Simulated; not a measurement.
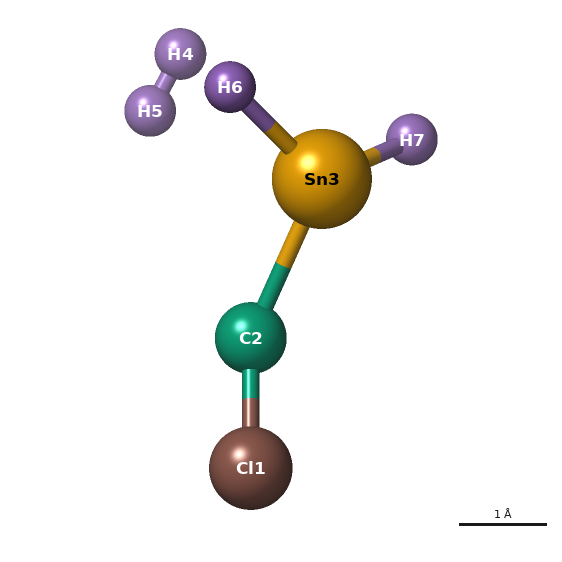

Charge +1, singlet. The computed structure is the end point of a PBE0-D4/def2-TZVP optimisation. No frequency run is at hand to confirm it as a minimum.

What are the angles Cl1–C2–Sn3, C2–Sn3–H6, C2–Sn3–H7, H6–Sn3–H7?

```json
{"angle": "Cl1–C2–Sn3", "degrees": "145.0"}
{"angle": "C2–Sn3–H6", "degrees": "112.5"}
{"angle": "C2–Sn3–H7", "degrees": "112.6"}
{"angle": "H6–Sn3–H7", "degrees": "123.3"}
```

Run time: the PBE0-D4/def2-TZVP run behind this (7 atoms in its input) needed 77 s on 2 threads of Arm Neoverse V2. The host was shared with other jobs. The program was a development build.
